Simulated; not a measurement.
**B$_{2}$H$_{7}$NSSi: density, localisation and related maps**

The calculation's input:

```
crystal:
  periodic: [false, false, false]
  atoms:
    - { symbol: B, position_ang: [-1.8662, 0.6459, -0.1222] }
    - { symbol: B, position_ang: [-0.7708, -0.259, -0.863] }
    - { symbol: Si, position_ang: [0.9872, -0.3735, -0.1262] }
    - { symbol: "N", position_ang: [1.0121, -1.0151, 1.5491] }
    - { symbol: S, position_ang: [1.9138, 1.5698, -0.0915] }
    - { symbol: H, position_ang: [-2.9999, 0.7766, -0.5959] }
    - { symbol: H, position_ang: [-1.6223, 1.3002, 0.8478] }
    - { symbol: H, position_ang: [-0.9965, -0.8423, -1.8479] }
    - { symbol: H, position_ang: [1.8412, -1.2515, -0.9041] }
    - { symbol: H, position_ang: [1.69464, -1.86124, 1.53175] }
    - { symbol: H, position_ang: [1.61198, -0.2989, 2.13495] }
    - { symbol: H, position_ang: [1.8201, 1.7196, -1.4534] }
basis:
  gaussian: { orbitals: cc-pVDZ }
hamiltonian:
  xc: b3lyp
  dispersion: d4
relax:
  f_tol: 0.015
  max_steps: 40
output:
  orbitals: {}
```

Launched as:

```sh
dft run input.yaml --threads 2 --pin off --max-ram 3072MiB --backend cpu --events-out ev --progress --plain --runs-dir out
```

The fields are those of the relaxed geometry.

These are results of an electronic-structure code, RKS B3LYP-D4/cc-pVDZ, not measurements.

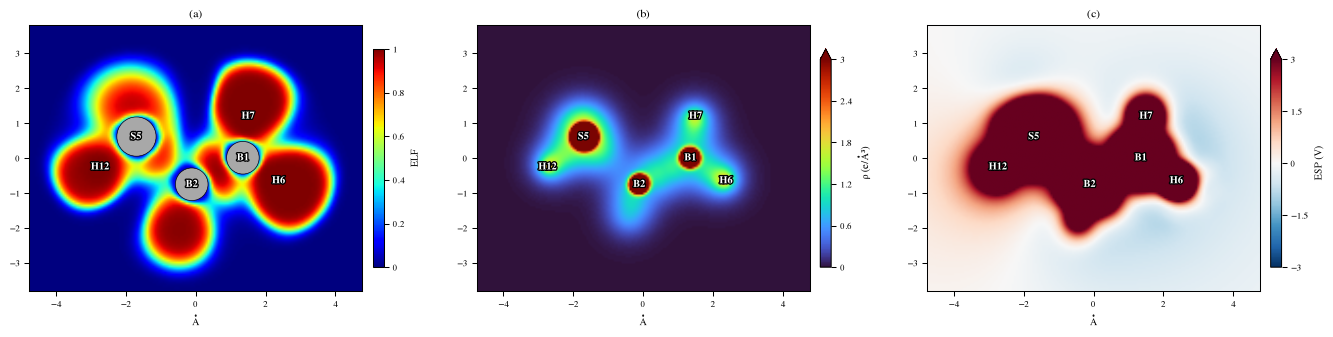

Figure 1. (a) ELF; (b) electron density; (c) molecular electrostatic potential on the plane of atoms B1, B2 and S5. Grey discs cover the atomic cores in the ELF map.

> What do the fields say about this system?

The plane passes through B, S and H nuclei.
B–B (1.65 Å): ρ is about 1.1 e/Å³ halfway; the ELF peaks at about 1 between the atoms, as expected for a shared electron pair.
B–S (2.09 Å): ρ is about 0.72 e/Å³ halfway, with its minimum of 0.54 e/Å³ about 0.7 Å from B; the ELF peaks at about 0.85 between the atoms; localised, covalent bonding.
B–H (1.21 Å): the density is about 1.2 e/Å³ at the midpoint; the ELF climbs to about 1 towards the hydrogen, as it does in any bond to H (a covalent bond by its length).
The ELF also peaks beside S5, away from the bonds: lone-pair regions.
In this plane, outside the dense part of the molecule, the potential is most negative (−0.9 V) near H6.

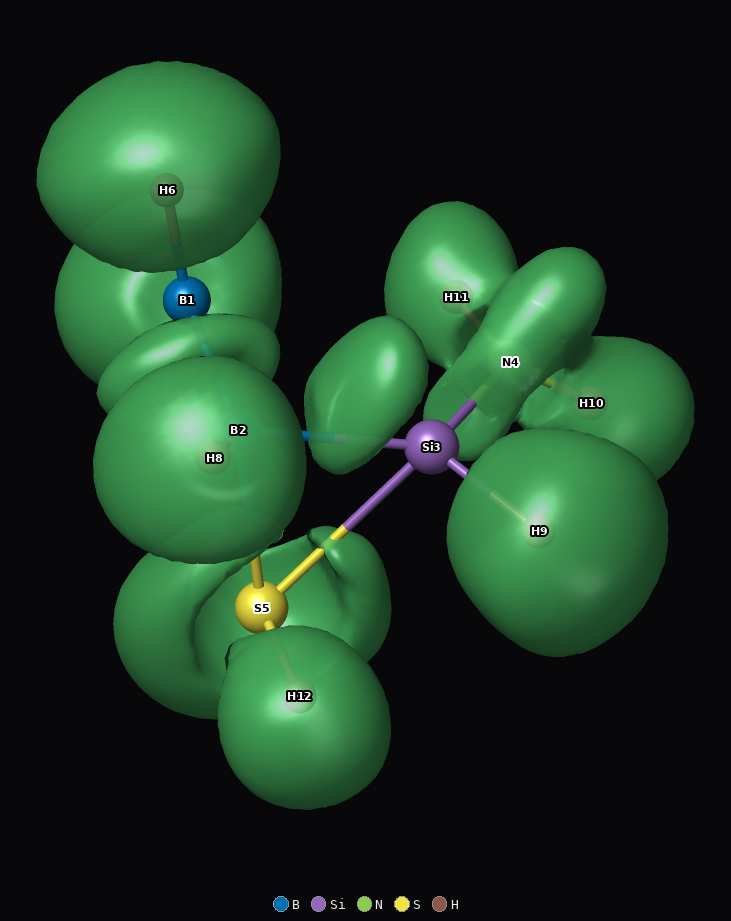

Figure 2. Isosurface of the electron localisation function at 0.8 (green), seen at a tilt. Only the valence region is drawn (cores and ρ < 0.01 e/Å³ removed).

> Identify the bonds, lone pairs and shells in this picture.

The ELF exceeds this value in one region between bonded B–B atoms (shared pairs), five regions around hydrogen nuclei, one region on S in which the atom's valence shell and bonds are merged, one region on Si in which the atom's valence shell and bonds are merged and one joined region spread over several atoms (H, N), in which their bonds and any lone pairs are merged.


 Si–N (1.72 Å): the ELF peaks at about 0.90 between the atoms (a polar covalent bond).

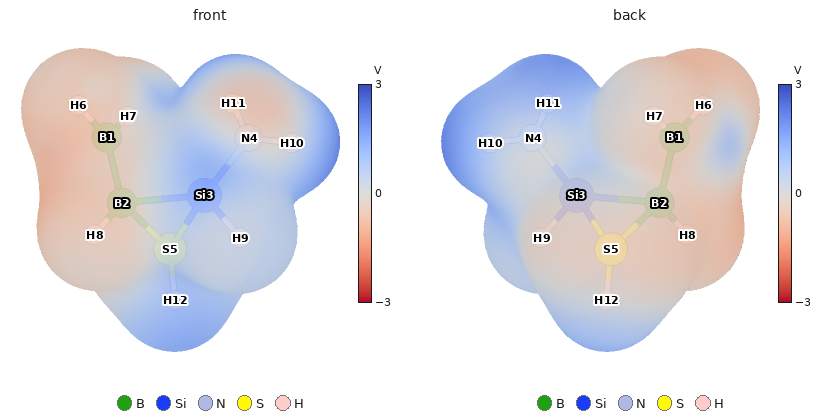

Figure 3. The electrostatic potential painted on the density surface at 0.002 e/bohr³, seen from the front and from behind; the colour scale runs from red (negative) to blue (positive).

> Describe the electrostatic potential map.

The most negative region (about −0.9 V, or −21 kcal/mol for a unit charge) lies over H8, the most positive (about +2.0 V, or +46 kcal/mol for a unit charge) over H10.

Time and hardware: the B3LYP-D4/cc-pVDZ relaxation behind this (12 atoms in its input) took 89 s on 2 threads of Arm Neoverse V2, with a peak memory of 0.27 GiB. The host was shared, so the time is rough. The program was a development build.
